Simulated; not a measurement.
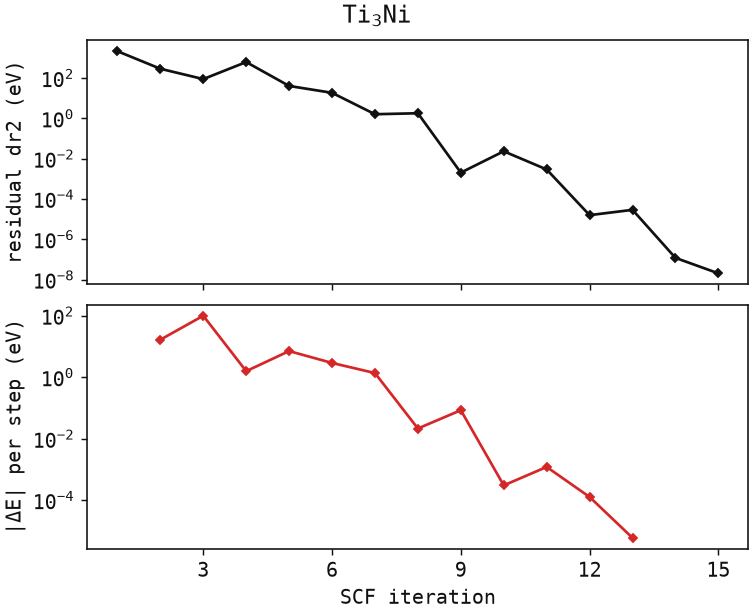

The plot shows the SCF iterations of a calculation: density residual dr2, step-to-step change of the Harris–Foulkes energy. Energy differences below 3 × 10⁻⁶ eV aren't drawn.

Ti3Ni (4 atoms in the cell), run with an electronic-structure code.

```
crystal:
  lattice:
    - [2.9209174701, 0.0, 0.0]
    - [-1.4604587351, 2.5295887315, 0.0]
    - [0.0, 0.0, 8.5037287493]
  atoms:
    - { symbol: Ti, position: [0.3333333333, 0.6666666667, 0.728099593] }
    - { symbol: Ti, position: [0.3333333333, 0.6666666667, 0.271900407] }
    - { symbol: Ti, position: [0.0, 0.0, 0.0] }
    - { symbol: Ni, position: [0.6666666667, 0.3333333333, 0.5] }
basis:
  ecutwfc: 420
kpoints:
  mp_grid: { grid: [18, 18, 6] }
hamiltonian:
  xc: pbe
scf:
  occupations: { method: gaussian, width: 0.1 }
  lower_state_search: "off"
  initial_density: { chi_scale: 0.3 }
output:
  forces: true
  eigenvalues: true
  stress: true
```

Command:
```bash
dft run input.yaml --threads 4 --pin off --max-ram 8192MiB --backend cpu --events-out ev --progress --plain --runs-dir out
```

Did the calculation converge?

The run converged; it took 15 iterations. The residual falls unevenly and jumps up by a factor of two or more twice on the way down.

Time and hardware: the run behind this (4 atoms in its input) needed 7.1 s of wall time on 4 threads of AMD EPYC 9R45 (Zen 5), with a peak memory of 0.55 GiB. The host was shared, and the program was a development build.
